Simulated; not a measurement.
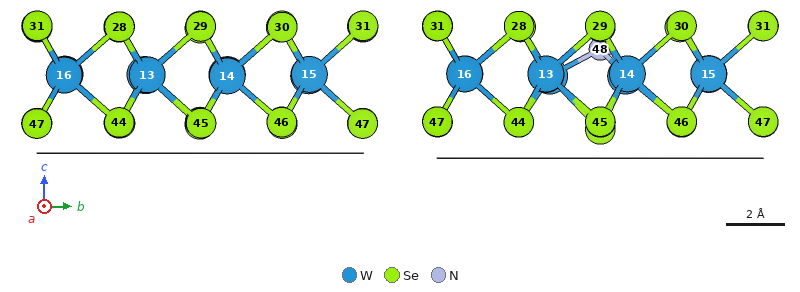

Two geometries of a slab of composition W16Se31N, drawn at one scale. One is the start of a relaxation, the other its converged end. Style: ball-and-stick. Shown: the cell of the calculation, outlined in the plane, without the vacuum (origin shifted), along the a axis.

Level of theory: DFT, PBEsol, PAW, plane waves. Settings: plane-wave cutoff 420 eV; k-point mesh 1 × 1 × 1; collinear spin; atoms relaxed in a fixed cell; force threshold 0.03 eV/Å; at most 80 steps.

> Which geometry has the lower energy?

The right one is the relaxed one. Over 6 geometry steps the energy falls by 4.102 eV per cell of the calculation. Largest force component: 5.3 eV/Å at the start, 0.0062 eV/Å at the end. The largest move relative to the layer's centre is that of the N atom, 0.80 Å along the normal (−c). By element the largest moves are N 0.80 Å, Se 0.18 Å, W 0.13 Å. The cell doesn't change. Among the contacts that change: N–W 2.549 → 1.996 Å, N–W 2.520 → 1.996 Å, W–W 3.255 → 3.050 Å, W–W 3.230 → 3.050 Å. Bond angles that change, for instance: W–N–W 79.4° → 99.7°, W–N–W 79.7° → 99.7°, Se–W–N 80.0° → 92.0°. The run took 10 s on 1 × NVIDIA GB200 with 8 threads of Arm Neoverse-V2, peak memory 2.4 GiB.
